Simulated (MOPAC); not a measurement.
# C2H5B2N (SMILES BNBC#C), step by step

Aim: an energy scan (PM6-D3H4X), then a saddle-point search (PM6-D3H4X), then vibrational wavenumbers, then a reaction path (PM6-D3H4X) of C2H5B2N. 

Program for the calculation: MOPAC 23.2.5.

6 further runs of the same task are left out: 2 that didn't finish, 4 set aside as unsound or not needed.

### 1 Starting point

The species is C2H5B2N (10 atoms), meant as a singlet with charge 0. SMILES: `BNBC#C`. The coordinates come from a GFN2-xTB relaxation. This is one conformer, not always the lowest.

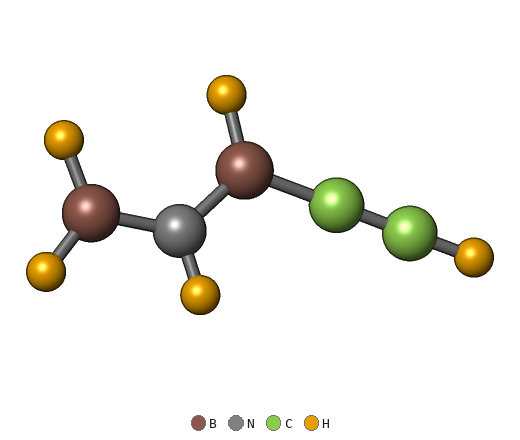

The structure, seen from a chosen angle (boron brown, nitrogen grey, carbon green, hydrogen amber).

### 2 The energy along one coordinate at PM6-D3H4X (scan count 7, scan kind torsion, scan relaxed yes, scan start 179.9) (run 1)

The input, input.mop:

```
PM6-D3H4X POINT=7 STEP=30 AUX(PRECISION=6) T=10M THREADS=1
job C2H5B2N

B     0.000000  0    0.000000  0    0.000000  0   0   0   0
N     1.405721  1    0.000000  0    0.000000  0   1   0   0
B     1.416406  1  128.327730  1    0.000000  0   2   1   0
C     1.514835  1  119.018640  1 -179.757980  1   3   2   1
C     1.204417  1  150.034650  1  179.247160  1   4   2   1
H     1.169076  1  119.152640  1   -0.346950  1   1   2   3
H     1.172623  1  121.580120  1  179.904250  1   1   6   2
H     1.012587  1  116.433400  1  179.900000 -1   2   1   6
H     1.170313  1  119.998800  1  179.846680  1   3   2   8
H     1.052056  1  163.042790  1 -179.346450  1   5   9   3
```

On the command line:

```console
$ mopac input.mop
```

input.out:

```text
MOPAC v23.2.5
PM6-D3H4X CALCULATION RESULTS
[...]
          CARTESIAN COORDINATES
    NO.       ATOM           X           Y           Z
     1         B          0.0000      0.0000      0.0000
     2         N          1.4057      0.0000      0.0000
     3         B          2.2841      1.1111      0.0000
     4         C          3.7790      0.8661     -0.0056
     5         C          4.9654      0.6588      0.0036
     6         H         -0.5695      1.0210      0.0062
     7         H         -0.5733     -1.0229     -0.0045
     8         H          1.8565     -0.9067     -0.0039
     9         H          1.8519      2.1987      0.0016
    10         H          6.0034      0.4877      0.0086
           Empirical Formula: C2 H5 N B2  =    10 atoms
      MOLECULAR POINT GROUP   :   Cs
[...]
 CYCLE:     1 TIME:   0.008 TIME LEFT: 10.00M  GRAD.:    37.676 HEAT:  26.72350
[...]
 CYCLE:    11 TIME:   0.004 TIME LEFT: 10.00M  GRAD.:     0.556 HEAT:  24.50121
[...]
 * JOB ENDED NORMALLY *
[...]
```

Wall time 0.28 s (1 thread of AMD EPYC 7R13 (Zen 3), shared host).

### 3 A transition-state search at PM6-D3H4X (run 2)

The input, input.mop:

```
PM6-D3H4X CYCLES=150 TS GNORM=0.1 SINGLET AUX(PRECISION=9) THREADS=1
C2H5B2N, PM6-D3H4X

B      0.000000 1     0.000000 1     0.000000 1
N      1.482530 1     0.000000 1     0.000000 1
B      2.132250 1     1.230910 1     0.000000 1
C      3.649340 1     1.268520 1    -0.119580 1
C      4.845430 1     1.343640 1    -0.244490 1
H     -0.556750 1     0.138520 1    -1.043000 1
H     -0.555220 1    -0.177600 1     1.037640 1
H      1.982140 1    -0.866300 1    -0.113510 1
H      1.558050 1     2.267670 1     0.102240 1
H      5.872000 1     1.408550 1    -0.335940 1
```

On the command line:

```console
$ mopac input.mop
```

input.out:

```text
MOPAC v23.2.5
PM6-D3H4X CALCULATION RESULTS
[...]
 *  GNORM      - EXIT WHEN GRADIENT NORM DROPS BELOW 0.100
[...]
           Empirical Formula: C2 H5 N B2  =    10 atoms
      MOLECULAR POINT GROUP   :   Cs
[...]
 CYCLE:     1 TIME:   0.043 TIME LEFT:  2.00D  GRAD.:     6.629 HEAT:  40.85741
[...]
 CYCLE:     5 TIME:   0.000 TIME LEFT:  2.00D  GRAD.:     0.064 HEAT:  40.75300
[...]
     SCF FIELD WAS ACHIEVED
[...]
          FINAL HEAT OF FORMATION =         40.75300 KCAL/MOL =     170.51057 KJ/MOL
          COSMO AREA              =        124.07 SQUARE ANGSTROMS
          COSMO VOLUME            =        106.89 CUBIC ANGSTROMS
          GRADIENT NORM           =          0.06432          =       0.02034 PER ATOM
          IONIZATION POTENTIAL    =          9.745430 EV
          HOMO LUMO ENERGIES (EV) =         -9.745 -0.459
          NO. OF FILLED LEVELS    =         12
          MOLECULAR WEIGHT        =         64.6882         POINT GROUP:  Cs
[...]
                             CARTESIAN COORDINATES
   1    B        0.004044339    -0.002021647     0.030182089
   2    N        1.482964241    -0.003072197    -0.071479721
   3    B        2.128669739     1.228718590    -0.023834550
   4    C        3.646641279     1.271626030    -0.126540389
   5    C        4.846865012     1.342139622    -0.206281497
   6    H       -0.625248276     0.074623792    -0.977361834
   7    H       -0.481609366    -0.083426602     1.113866245
   8    H        1.983880116    -0.869924296    -0.171313388
   9    H        1.549219566     2.260930628     0.094044955
  10    H        5.875201764     1.408343886    -0.273998669
           Empirical Formula: C2 H5 N B2  =    10 atoms
[...]
              NET ATOMIC CHARGES AND DIPOLE CONTRIBUTIONS
  ATOM NO.   TYPE          CHARGE      No. of ELECS.   s-Pop       p-Pop
    1          B           0.209889        2.7901     1.11852     1.67159
    2          N          -0.428631        5.4286     1.47343     3.95520
    3          B           0.020718        2.9793     1.01790     1.96138
    4          C          -0.123320        4.1233     1.17987     2.94345
    5          C          -0.257471        4.2575     1.15787     3.09960
    6          H           0.021608        0.9784     0.97839
    7          H           0.021599        0.9784     0.97840
    8          H           0.261707        0.7383     0.73829
    9          H           0.088444        0.9116     0.91156
   10          H           0.185457        0.8145     0.81454
 DIPOLE           X         Y         Z       TOTAL
 POINT-CHG.    -2.721    -1.166     0.100     2.962
 HYBRID         1.157    -0.623    -0.127     1.320
 SUM           -1.563    -1.789    -0.027     2.376
[...]
 * JOB ENDED NORMALLY *
[...]
```

Run time: 0.1 s. Hardware: 1 thread of AMD EPYC 7R13 (Zen 3), shared host.

Steps, from the record of the run:

| step | energy from the first frame kept (eV) | largest force (eV/Å) |
| --- | --- | --- |
| 0 | 0.0000 | 0.1891 |
| 1 | -0.0025 | 0.0706 |
| 2 | -0.0041 | 0.0567 |
| 3 | -0.0045 | 0.0267 |
| 4 | -0.0045 | 0.0016 |

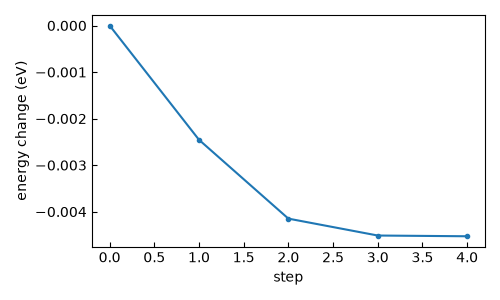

Energy along the run.

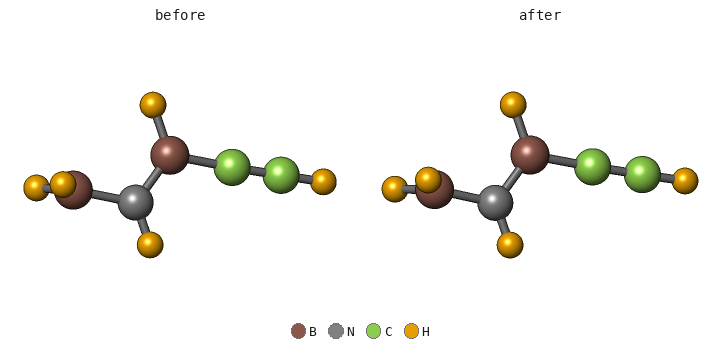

Before and after, at one scale.

After the run. Bond lengths: B1–N2 1.482 Å, N2–B3 1.392 Å, B3–C4 1.522 Å, C4–C5 1.205 Å, B1–H6 1.190 Å, B1–H7 1.190 Å, N2–H8 1.006 Å, B3–H9 1.190 Å, C5–H10 1.033 Å. Some angles: B1–N2–B3 117.4°, N2–B3–C4 119.0°, B3–C4–C5 178.3°, B1–N2–H8 120.3°, B3–N2–H8 122.3°, N2–B1–H6 118.0°, N2–B1–H7 118.0°, N2–B3–H9 123.1°, C4–B3–H9 117.9°, C4–C5–H10 179.7°.

### 4 The harmonic vibrations at PM6-D3H4X (run 3)

The input, c2h5b2n.mop:

```
PM6-D3H4X FORCE AUX(PRECISION=6) THREADS=1
C2H5B2N

B 0.004044 1 -0.002022 1 0.030182 1
N 1.482964 1 -0.003072 1 -0.071480 1
B 2.128670 1 1.228719 1 -0.023835 1
C 3.646641 1 1.271626 1 -0.126540 1
C 4.846865 1 1.342140 1 -0.206281 1
H -0.625248 1 0.074624 1 -0.977362 1
H -0.481609 1 -0.083427 1 1.113866 1
H 1.983880 1 -0.869924 1 -0.171313 1
H 1.549220 1 2.260931 1 0.094045 1
H 5.875202 1 1.408344 1 -0.273999 1
```

On the command line:

```console
$ mopac c2h5b2n.mop
```

c2h5b2n.out:

```text
MOPAC v23.2.5
PM6-D3H4X CALCULATION RESULTS
[...]
           Empirical Formula: C2 H5 N B2  =    10 atoms
      MOLECULAR POINT GROUP   :   Cs
[...]
 DIPOLE           X         Y         Z       TOTAL
 POINT-CHG.    -2.720    -1.171     0.000     2.962
 HYBRID         1.164    -0.624    -0.001     1.320
 SUM           -1.556    -1.795    -0.001     2.376
          GRADIENT NORM =   0.08391
[...]
         ENERGY IS NOT MEANINGFULL. ZERO POINT ENERGY PRINTED
[...]
 FREQUENCY          -519.99         B  1 -- H  7         +37.7% (-63.7%)      0.2%
[...]
 FREQUENCY           131.11         B  1 -- N  2         +28.7% (419.9%)      0.0%
[...]
 FREQUENCY          2840.46         B  1 -- H  6         +49.4% ( 70.2%)     95.3%
[...]
 FREQUENCY          2890.72         C  5 -- H 10         +85.7% ( 97.0%)    100.0%
[...]
 FREQUENCY          2910.06         B  3 -- H  9         +95.8% ( 99.8%)    100.0%
[...]
 FREQUENCY          2912.20         B  1 -- H  6         +48.5% ( 71.8%)     97.8%
[...]
           FORCE CONSTANT IN CARTESIAN COORDINATES (Millidynes/A)
    ATOM   CHEMICAL       X               Y               Z
   NUMBER   SYMBOL  FORCE CONSTANT  FORCE CONSTANT  FORCE CONSTANT
      1       B        7.274746        2.077608        7.433365
      2       N        8.743114        8.795940        0.971316
      3       B        8.390100        9.273714        1.532907
      4       C       24.348925        1.360070        0.897426
      5       C       23.165121        1.137108        1.115281
      6       H        1.503910        0.171043        3.597611
      7       H        1.496557        0.171061        3.604947
      8       H        1.667341        3.481978        0.118778
      9       H        1.547789        3.681866        0.268227
     10       H        4.426835        0.357103        0.353538
[...]
 * JOB ENDED NORMALLY *
[...]
```

Run time: 0.18 s. Hardware: 1 thread of AMD EPYC 7R13 (Zen 3), shared host.

### 5 The intrinsic reaction coordinate at PM6-D3H4X (path step 0.15 angstrom) (run 4)

The input, run.mop:

```
PM6-D3H4X IRC=1* CYCLES=60 X-PRIORITY=0.15 AUX(PRECISION=6) THREADS=1
job C2H5B2N

B      0.004044 +1    -0.002022 +1     0.030182 +1
N      1.482964 +1    -0.003072 +1    -0.071480 +1
B      2.128670 +1     1.228719 +1    -0.023835 +1
C      3.646641 +1     1.271626 +1    -0.126540 +1
C      4.846865 +1     1.342140 +1    -0.206281 +1
H     -0.625248 +1     0.074624 +1    -0.977362 +1
H     -0.481609 +1    -0.083427 +1     1.113866 +1
H      1.983880 +1    -0.869924 +1    -0.171313 +1
H      1.549220 +1     2.260931 +1     0.094045 +1
H      5.875202 +1     1.408344 +1    -0.273999 +1
```

On the command line:

```console
$ mopac run.mop
```

run.out:

```text
MOPAC v23.2.5
PM6-D3H4X CALCULATION RESULTS
[...]
          CARTESIAN COORDINATES
    NO.       ATOM           X           Y           Z
     1         B          0.0040     -0.0020      0.0302
     2         N          1.4830     -0.0031     -0.0715
     3         B          2.1287      1.2287     -0.0238
     4         C          3.6466      1.2716     -0.1265
     5         C          4.8469      1.3421     -0.2063
     6         H         -0.6252      0.0746     -0.9774
     7         H         -0.4816     -0.0834      1.1139
     8         H          1.9839     -0.8699     -0.1713
     9         H          1.5492      2.2609      0.0940
    10         H          5.8752      1.4083     -0.2740
           Empirical Formula: C2 H5 N B2  =    10 atoms
      MOLECULAR POINT GROUP   :   Cs
[...]
 DIPOLE           X         Y         Z       TOTAL
 POINT-CHG.    -2.721    -1.171     0.000     2.962
 HYBRID         1.164    -0.624    -0.001     1.321
 SUM           -1.557    -1.795    -0.001     2.376
          GRADIENT NORM =   0.06945
[...]
     POINT   POTENTIAL  +  ENERGY LOST   =   TOTAL      ERROR    REF%   MOVEMENT
       1      40.75301      0.00000         40.75301   0.00000     1   %  0.0000
[...]
     POINT   POTENTIAL  +  ENERGY LOST   =   TOTAL      ERROR    REF%   MOVEMENT
       1      40.75300      0.00000         40.75300   0.00000     1   %  0.0000
[...]
 * JOB ENDED NORMALLY *
[...]
```

Wall time 4.8 s (1 thread of AMD EPYC 7R13 (Zen 3), shared host).

The path in brief:

| step | energy from the first frame kept (eV) |
| --- | --- |
| 0 | 0.0000 |
| 3 | 0.0200 |
| 6 | 0.0700 |
| 9 | 0.1517 |
| 12 | 0.2575 |
| 15 | 0.3762 |
| 18 | 0.4962 |
| 21 | 0.6024 |
| 24 | 0.6769 |
| 27 | 0.7041 |
| 30 | 0.6772 |
| 33 | 0.6029 |
| 36 | 0.4968 |
| 39 | 0.3768 |
| 42 | 0.2581 |
| 45 | 0.1523 |
| 48 | 0.0704 |
| 51 | 0.0202 |
| 54 | 0.0000 |

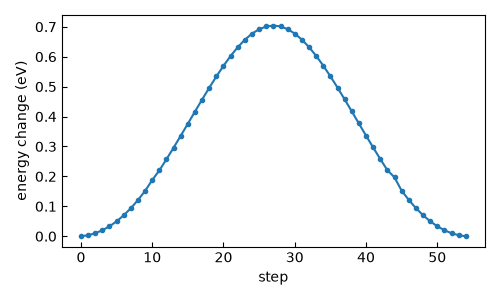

Energy along the run.

### 6 Results

| quantity | value |
| --- | --- |
| run 1, PM6-D3H4X: heat of formation | 24.5 kcal/mol |
| run 2, PM6-D3H4X: dipole moment | 2.38 D |
| run 2, PM6-D3H4X: HOMO energy | -9.74 eV |
| run 2, PM6-D3H4X: LUMO energy | -0.46 eV |
| run 2, PM6-D3H4X: HOMO–LUMO gap | 9.29 eV |
| run 2, PM6-D3H4X: heat of formation | 40.8 kcal/mol |
| run 3, PM6-D3H4X: lowest harmonic wavenumber | 520i cm⁻¹ (imaginary) |
| run 3, PM6-D3H4X: highest harmonic wavenumber | 2912 cm⁻¹ |

1 mode is imaginary (lowest 520i cm⁻¹): a first-order saddle point.
